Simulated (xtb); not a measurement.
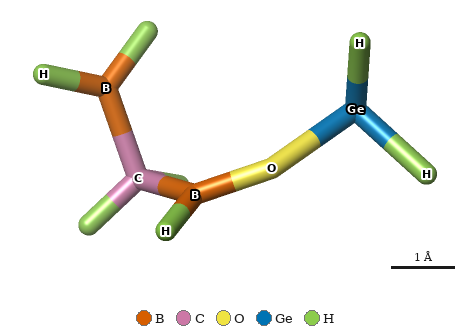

The structure as given in the input (stick view, seen at a tilt). Sticks mark near contacts. Bond lengths as drawn: B–C 1.55 to 1.61 Å, B–H 1.17 to 1.18 Å, B–O 1.30 Å, C–H 1.09 Å, Ge–H 1.59 to 1.60 Å and Ge–O 1.79 Å.

Frequency calculation, with input and output: CH7B2GeO

CH7B2GeO, multiplicity 2, SMILES BCB[O][GeH2], computed with GFN2-xTB (xtb 6.7.1).

The geometry was optimised with GFN2-xTB.

## The input (start.xyz)
```
12
CH7B2GeO
B     -0.560452     1.700342     0.627276
C     -0.046089     0.428885     1.359862
B      0.986559    -0.228266     0.307507
O      0.579531    -0.968277    -0.686607
Ge    -0.773449    -1.629802    -1.650299
H     -0.008805     2.724279     0.755682
H     -1.474419     1.623709    -0.103937
H     -0.833808    -0.303903     1.536021
H      0.473285     0.633358     2.292391
H      2.143353    -0.033611     0.430577
H     -0.103341    -3.063874    -1.865958
H     -0.382364    -0.882861    -3.002526
```

## File xcontrol
```
$hess
   step=0.05
$end
```

Run on 1 thread of Intel Xeon @ 2.50GHz (Skylake/Cascade Lake), 189 GiB of memory available, shared host.

Command:
```bash
xtb start.xyz --input xcontrol --uhf 1 --hess > out.txt 2> xtb.err
```

## Log
```
* xtb version 6.7.1
   ID    Z sym.   atoms
    1    5 B      1, 3
    2    6 C      2
    3    8 O      4
    4   32 Ge     5
    5    1 H      6-12

           -------------------------------------------------
          |                Calculation Setup                |
           -------------------------------------------------

          program call               : xtb start.xyz --input xcontrol --uhf 1 --hess
          coordinate file            : start.xyz
          omp threads                :                     1

           -------------------------------------------------
          |                 G F N 2 - x T B                 |
           -------------------------------------------------

      * Hamiltonian:
        H0-scaling (s, p, d)           1.850000    2.230000    2.230000
        zeta-weighting                 0.500000
      * Dispersion:
        s8                             2.700000
        a1                             0.520000
        a2                             5.000000
        s9                             5.000000
      * Repulsion:
        kExp                           1.500000    1.000000
        rExp                           1.000000
      * Coulomb:
        alpha                          2.000000
        third order                    shell-resolved
        anisotropic                    true
        a3                             3.000000
        a5                             4.000000
        cn-shift                       1.200000
        cn-exp                         4.000000
        max-rad                        5.000000

          ...................................................
          :                      SETUP                      :
          :.................................................:
          :  # basis functions                  33          :
          :  # atomic orbitals                  32          :
          :  # shells                           18          :
          :  # electrons                        27          :
          :  max. iterations                   250          :
          :  Hamiltonian                  GFN2-xTB          :
          :  restarted?                      false          :
          :  GBSA solvation                  false          :
          :  PC potential                    false          :
          :  electronic temp.          300.0000000     K    :
          :  accuracy                    1.0000000          :
          :  -> integral cutoff          0.2500000E+02      :
          :  -> integral neglect         0.1000000E-07      :
          :  -> SCF convergence          0.1000000E-05 Eh   :
          :  -> wf. convergence          0.1000000E-03 e    :
          :  Broyden damping             0.4000000          :
          :  net charge                          0          :
          :  unpaired electrons                  1          :
          ...................................................

 iter      E             dE          RMSdq      gap      omega  full diag
   1    -13.4519399 -0.134519E+02  0.956E+00    3.62       0.0  T
   2    -12.5289769  0.922963E+00  0.133E+01    1.84       1.0  T
   3    -14.2621196 -0.173314E+01  0.717E+00    2.56       1.0  T
   4    -14.2658699 -0.375032E-02  0.493E+00    1.22       1.0  T
   5    -14.2504774  0.153925E-01  0.277E+00    1.94       1.0  T
   6    -14.3015575 -0.510801E-01  0.855E-01    2.16       1.0  T
   7    -14.3057460 -0.418848E-02  0.686E-01    2.40       1.0  T
   8    -14.3063445 -0.598539E-03  0.601E-01    2.46       1.0  T
   9    -14.3084539 -0.210940E-02  0.154E-01    2.86       1.0  T
  10    -14.3084676 -0.137099E-04  0.746E-02    2.91       1.0  T
  11    -14.3084828 -0.151804E-04  0.154E-02    2.87       1.9  T
  12    -14.3084842 -0.144039E-05  0.109E-02    2.88       2.7  T
  13    -14.3084850 -0.793329E-06  0.227E-03    2.88      12.7  T
  14    -14.3084850  0.336977E-07  0.249E-03    2.88      11.6  T
  15    -14.3084850 -0.422132E-07  0.597E-04    2.88      48.4  T
  16    -14.3084850 -0.605336E-09  0.476E-04    2.88      60.6  T

   *** convergence criteria satisfied after 16 iterations ***

         #    Occupation            Energy/Eh            Energy/eV
      -------------------------------------------------------------
         1        2.0000           -0.6869292             -18.6923
       ...           ...                  ...                  ...
         8        2.0000           -0.4756006             -12.9418
         9        2.0000           -0.4560659             -12.4102
        10        2.0000           -0.4299750             -11.7002
        11        2.0000           -0.4214205             -11.4674
        12        2.0000           -0.4150486             -11.2940
        13        2.0000           -0.3980711             -10.8321
        14        1.0000           -0.3550987              -9.6627 (HOMO)
        15                         -0.2493846              -6.7861 (LUMO)
        16                         -0.1872860              -5.0963
        17                         -0.1575420              -4.2869
        18                         -0.1416872              -3.8555
        19                         -0.0445091              -1.2112
       ...                                ...                  ...
        32                          0.9043373              24.6083
      -------------------------------------------------------------
                  HL-Gap            0.1057141 Eh            2.8766 eV
             Fermi-level           -0.3394133 Eh           -9.2359 eV

 SCC (total)                   0 d,  0 h,  0 min,  0.018 sec
 SCC setup                      ...        0 min,  0.000 sec (  0.895%)
 Dispersion                     ...        0 min,  0.000 sec (  0.592%)
 classical contributions        ...        0 min,  0.000 sec (  0.292%)
 integral evaluation            ...        0 min,  0.002 sec ( 12.986%)
 iterations                     ...        0 min,  0.010 sec ( 54.954%)
 molecular gradient             ...        0 min,  0.005 sec ( 28.206%)
 printout                       ...        0 min,  0.000 sec (  1.940%)

         :::::::::::::::::::::::::::::::::::::::::::::::::::::
         ::                     SUMMARY                     ::
         :::::::::::::::::::::::::::::::::::::::::::::::::::::
         :: total energy             -14.187311891620 Eh    ::
         :: gradient norm              0.000032723079 Eh/a0 ::
         :: HOMO-LUMO gap              2.876627455505 eV    ::
         ::.................................................::
         :: SCC energy               -14.308475397470 Eh    ::
         :: -> isotropic ES            0.050001394721 Eh    ::
         :: -> anisotropic ES          0.003613091299 Eh    ::
         :: -> anisotropic XC          0.001711531767 Eh    ::
         :: -> dispersion             -0.006904492557 Eh    ::
         :: repulsion energy           0.121163505850 Eh    ::
         :: add. restraining           0.000000000000 Eh    ::
         :: total charge              -0.000000000000 e     ::
         :::::::::::::::::::::::::::::::::::::::::::::::::::::

           -------------------------------------------------
          |                Numerical Hessian                |
           -------------------------------------------------
step length          :   0.05000
SCC accuracy         :   0.30000
Hessian scale factor :   1.00000
frozen atoms in %    :   0.00000    0
RMS gradient         :   0.00003
estimated CPU  time      0.02 min

writing file <hessian>.

 projected vibrational frequencies (cm⁻¹)
eigval :       -0.00    -0.00    -0.00     0.00     0.00     0.00
eigval :       33.81    83.09    99.20   170.73   208.36   256.84
eigval :      385.09   438.41   582.61   603.61   701.38   709.45
eigval :      756.77   798.31   853.25   940.17  1003.20  1044.92
eigval :     1059.48  1073.41  1206.28  1304.21  1339.04  1470.73
eigval :     1505.20  2531.35  2610.06  2658.01  2978.80  3022.75
           -------------------------------------------------
          |                Property Printout                |
           -------------------------------------------------

    * Orbital Energies and Occupations

         #    Occupation            Energy/Eh            Energy/eV
      -------------------------------------------------------------
         1        2.0000           -0.6869258             -18.6922
         2        2.0000           -0.6331686             -17.2294
         3        2.0000           -0.5725382             -15.5796
         4        2.0000           -0.5297618             -14.4156
         5        2.0000           -0.5127517             -13.9527
         6        2.0000           -0.5087754             -13.8445
         7        2.0000           -0.4915073             -13.3746
         8        2.0000           -0.4756009             -12.9418
         9        2.0000           -0.4560667             -12.4102
        10        2.0000           -0.4299761             -11.7002
        11        2.0000           -0.4214197             -11.4674
        12        2.0000           -0.4150529             -11.2942
        13        2.0000           -0.3980714             -10.8321
        14        1.0000           -0.3550958              -9.6626 (HOMO)
        15                         -0.2493905              -6.7863 (LUMO)
        16                         -0.1872870              -5.0963
        17                         -0.1575383              -4.2868
        18                         -0.1416843              -3.8554
        19                         -0.0445054              -1.2111
        20                          0.0527050               1.4342
        21                          0.0724301               1.9709
        22                          0.1163839               3.1670
        23                          0.1859214               5.0592
        24                          0.1929072               5.2493
        25                          0.2319512               6.3117
       ...                                ...                  ...
        32                          0.9043404              24.6084
      -------------------------------------------------------------
                  HL-Gap            0.1057053 Eh            2.8764 eV
             Fermi-level           -0.3394134 Eh           -9.2359 eV

     #   Z          covCN         q      C6AA      α(0)
     1   5 B        2.790     0.239    17.743     7.041
     2   6 C        3.645    -0.211    25.082     7.198
     3   5 B        2.645     0.348    16.626     6.876
     4   8 O        1.566    -0.349    19.939     6.025
     5  32 Ge       2.596     0.241   216.634    28.775
     6   1 H        0.939    -0.098     5.490     3.663
     7   1 H        0.938    -0.099     5.531     3.677
     8   1 H        0.925     0.042     2.425     2.435
     9   1 H        0.925     0.038     2.472     2.459
    10   1 H        0.936    -0.087     5.116     3.537
    11   1 H        0.900    -0.030     3.634     2.983
    12   1 H        0.903    -0.034     3.732     3.022

 Mol. C6AA /au·bohr⁶  :       2122.574026
 Mol. C8AA /au·bohr⁸  :      82295.571602
 Mol. α(0) /au        :         77.690989

Wiberg/Mayer (AO) data.
largest (>0.10) Wiberg bond orders for each atom

 ---------------------------------------------------------------------------
     #   Z sym  total        # sym  WBO       # sym  WBO       # sym  WBO
 ---------------------------------------------------------------------------
     1   5 B    3.208 --     2 C    1.084     6 H    0.979     7 H    0.971
                             3 B    0.109
     2   6 C    3.976 --     1 B    1.084     9 H    0.965     8 H    0.953
                             3 B    0.884
     3   5 B    3.343 --     4 O    1.344    10 H    0.920     2 C    0.884
                             1 B    0.109
     4   8 O    2.501 --     3 B    1.344     5 Ge   1.025
     5  32 Ge   2.811 --     4 O    1.025    12 H    0.817    11 H    0.816
     6   1 H    0.990 --     1 B    0.979
     7   1 H    0.990 --     1 B    0.971
     8   1 H    0.998 --     2 C    0.953
Molecule has no symmetry elements
It seems to be the C1 point group
     9   1 H    0.998 --     2 C    0.965
    10   1 H    0.992 --     3 B    0.920
    11   1 H    0.973 --     5 Ge   0.816
    12   1 H    0.979 --     5 Ge   0.817
 ---------------------------------------------------------------------------

Topologies differ in total number of bonds
Writing topology from bond orders to xtbtopo.mol

molecular dipole:
                 x           y           z       tot (Debye)
 q only:       -0.393      -0.211       0.040
   full:       -0.323      -0.192       0.251       1.149
molecular quadrupole (traceless):
                xx          xy          yy          xz          yz          zz
 q only:       -0.058       2.383      -0.874       1.765       0.613       0.932
  q+dip:        1.071       1.948      -1.326       0.658      -1.763       0.255
   full:        0.382       2.030      -1.761       0.380      -1.291       1.379

           -------------------------------------------------
          |               Frequency Printout                |
           -------------------------------------------------
 projected vibrational frequencies (cm⁻¹)
eigval :       -0.00    -0.00    -0.00     0.00     0.00     0.00
eigval :       33.81    83.09    99.20   170.73   208.36   256.84
eigval :      385.09   438.41   582.61   603.61   701.38   709.45
eigval :      756.77   798.31   853.25   940.17  1003.20  1044.92
eigval :     1059.48  1073.41  1206.28  1304.21  1339.04  1470.73
eigval :     1505.20  2531.35  2610.06  2658.01  2978.80  3022.75
 reduced masses (amu)
   1: 28.17   2: 25.10   3: 62.16   4: 43.71   5: 24.26   6: 21.78   7: 17.75   8: 15.15
   9:  6.21  10: 11.63  11:  3.18  12:  7.45  13: 25.39  14: 13.24  15:  2.99  16:  3.92
  17:  3.86  18:  2.54  19:  2.48  20:  6.45  21:  6.33  22:  5.67  23:  8.23  24:  3.38
  25:  2.71  26:  3.18  27:  3.69  28:  3.46  29: 10.42  30:  2.31  31:  2.30  32:  1.76
  33:  1.53  34:  2.02  35:  1.72  36:  1.80
 IR intensities (km·mol⁻¹)
   1:  0.50   2:  0.16   3:  0.03   4:  0.10   5:  0.15   6:  0.06   7:  0.54   8:  0.98
   9:  1.71  10:  1.96  11:  2.17  12:  2.28  13: 29.99  14:  5.37  15: 25.72  16: 44.08
  17: 13.47  18:  2.87  19:328.53  20: 43.80  21:111.44  22: 78.90  23: 71.71  24: 48.08
  25: 96.83  26: 84.07  27:119.98  28:413.22  29:  1.39  30:  5.41  31:800.03  32:132.32
  33: 93.00  34:160.23  35: 34.77  36: 39.07
 Raman intensities (Ä⁴*amu⁻¹)
   1:  0.00   2:  0.00   3:  0.00   4:  0.00   5:  0.00   6:  0.00   7:  0.00   8:  0.00
   9:  0.00  10:  0.00  11:  0.00  12:  0.00  13:  0.00  14:  0.00  15:  0.00  16:  0.00
  17:  0.00  18:  0.00  19:  0.00  20:  0.00  21:  0.00  22:  0.00  23:  0.00  24:  0.00
  25:  0.00  26:  0.00  27:  0.00  28:  0.00  29:  0.00  30:  0.00  31:  0.00  32:  0.00
  33:  0.00  34:  0.00  35:  0.00  36:  0.00
 output can be read by thermo (or use thermo option).
 writing <g98.out> molden fake output.
 recommended (thermochemical) frequency scaling factor: 1.0
           -------------------------------------------------
          |             Thermodynamic Functions             |
           -------------------------------------------------

c1  symmetry found (for desy threshold:  0.10E+00) used in thermo

          ...................................................
          :                      SETUP                      :
          :.................................................:
          :  # frequencies                          30      :
          :  # imaginary freq.                       0      :
          :  linear?                             false      :
          :  only rotor calc.                    false      :
          :  symmetry                               c1      :
          :  rotational number                       1      :
          :  scaling factor                  1.0000000      :
          :  rotor cutoff                   50.0000000 cm⁻¹ :
          :  imag. cutoff                  -20.0000000 cm⁻¹ :
          :.................................................:

    mode    ω/cm⁻¹     T·S(HO)/kcal·mol⁻¹    T·S(FR)/kcal·mol⁻¹   T·S(vib)
   ------------------------------------------------------------------------
       1     33.81    -1.66737 ( 17.29%)    -1.17191 ( 82.71%)    -1.25757
       2     83.09    -1.13792 ( 88.41%)    -0.90587 ( 11.59%)    -1.11102
       3     99.20    -1.03455 ( 93.94%)    -0.85338 (  6.06%)    -1.02356
       4    170.73    -0.72375 ( 99.27%)    -0.69264 (  0.73%)    -0.72352
       5    208.36    -0.61360 ( 99.67%)    -0.63365 (  0.33%)    -0.61366
       6    256.84    -0.50184 ( 99.86%)    -0.57170 (  0.14%)    -0.50194
   ------------------------------------------------------------------------

   temp. (K)  partition function   enthalpy   heat capacity  entropy
                                   cal/mol     cal/K/mol   cal/K/mol   J/K/mol
 298.15  VIB   378.                 3517.602     21.326     22.091
         ROT  0.223E+06              888.752      2.981     27.452
         INT  0.842E+08             4406.355     24.307     49.543
         TR   0.142E+28             1481.254      4.968     40.466
         TOT                        5887.6087    29.2751    90.0088   376.5967

       T/K    H(0)-H(T)+PV         H(T)/Eh          T*S/Eh         G(T)/Eh
   ------------------------------------------------------------------------
    298.15    0.938250E-02    0.832601E-01    0.427661E-01    0.404940E-01
   ------------------------------------------------------------------------

         :::::::::::::::::::::::::::::::::::::::::::::::::::::
         ::                  THERMODYNAMIC                  ::
         :::::::::::::::::::::::::::::::::::::::::::::::::::::
         :: total free energy         -14.146817860953 Eh   ::
         ::.................................................::
         :: total energy              -14.187311892611 Eh   ::
         :: zero point energy           0.073877603470 Eh   ::
         :: G(RRHO) w/o ZPVE           -0.033383571813 Eh   ::
         :: G(RRHO) contrib.            0.040494031657 Eh   ::
         :::::::::::::::::::::::::::::::::::::::::::::::::::::

           -------------------------------------------------
          | TOTAL ENERGY              -14.187311892611 Eh   |
          | TOTAL ENTHALPY            -14.104051787461 Eh   |
          | TOTAL FREE ENERGY         -14.146817860953 Eh   |
          | GRADIENT NORM               0.000033493885 Eh/α |
          | HOMO-LUMO GAP               2.876387649627 eV   |
           -------------------------------------------------

------------------------------------------------------------------------
------------------------------------------------------------------------
 total:
 *  cpu-time:     0 d,  0 h,  0 min,  0.835 sec
 * ratio c/w:     0.998 speedup
 SCF:
 *  cpu-time:     0 d,  0 h,  0 min,  0.017 sec
 * ratio c/w:     0.976 speedup
 analytical hessian:
 *  cpu-time:     0 d,  0 h,  0 min,  0.797 sec
 * ratio c/w:     0.999 speedup
```

## Standard error
```
normal termination of xtb
```

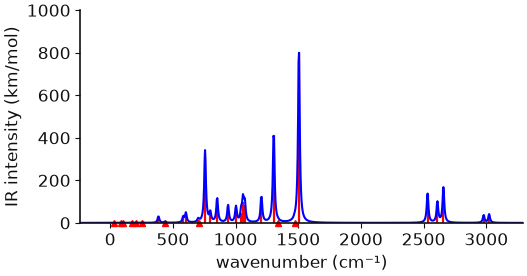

Harmonic infrared spectrum, unscaled: sticks (degenerate modes added up, dark ones marked on the axis) with a Lorentzian envelope of 16 cm⁻¹ full width, scaled to the tallest stick. 30 modes from 34 to 3023 cm⁻¹, none imaginary. The strongest line is at 1505 cm⁻¹ (800 km/mol).

## Summary

```tsv
quantity	value
outcome	converged
electrons treated	27
total energy	−14.187312 hartree
dispersion energy	−0.006904 hartree
basis functions	33
zero-point energy	0.073878 hartree
dipole moment	1.15 D
wavenumbers, lowest and highest	34 and 3023 cm⁻¹
wall time	0.88 s
peak memory	0.072 GiB
```

## Remarks

Settings chosen away from the usual ones: method = gfn2-xtb; task = frequencies; x = {"hess_step": 0.05}; geo = {"prev": "A"}. These settings are looser than, or depart from, a standard set-up, so the numbers are not reference values for this system. The record of the run, not the program, notes: no spin polarisation: high-spin states lie too high.
